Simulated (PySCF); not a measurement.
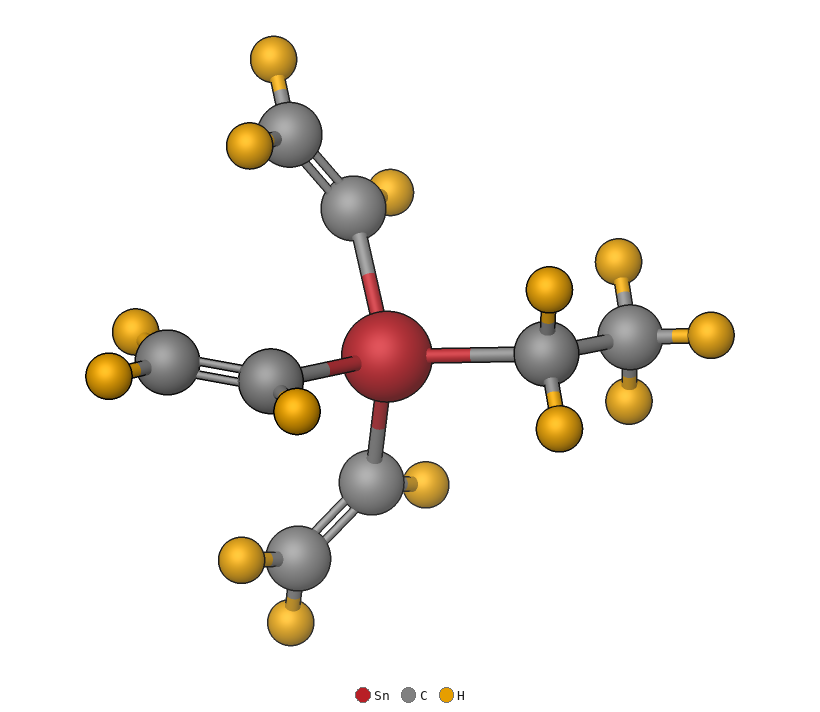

Computed geometry: PBE0-D3(BJ)/def2-SVP optimisation. No frequency run is at hand to confirm it as a minimum.

Give the structural formula.

SMILES: C=[CH][Sn]([CH]=C)([CH]=C)[CH2]C

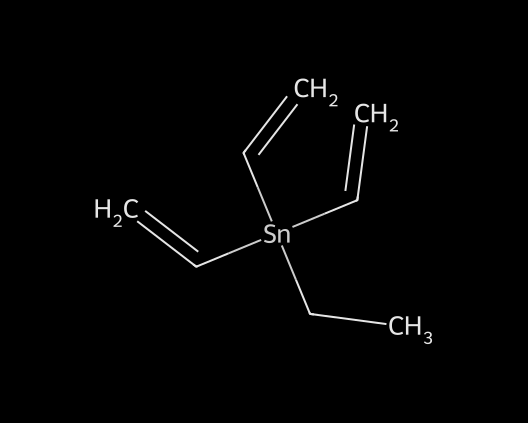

A run of the PBE0-D3(BJ)/def2-SVP geometry optimisation behind this (23 atoms in its input) needed 6.1 min on one thread of Arm Neoverse V1, with a peak memory of 1 GiB. The host was shared, so the time is rough.
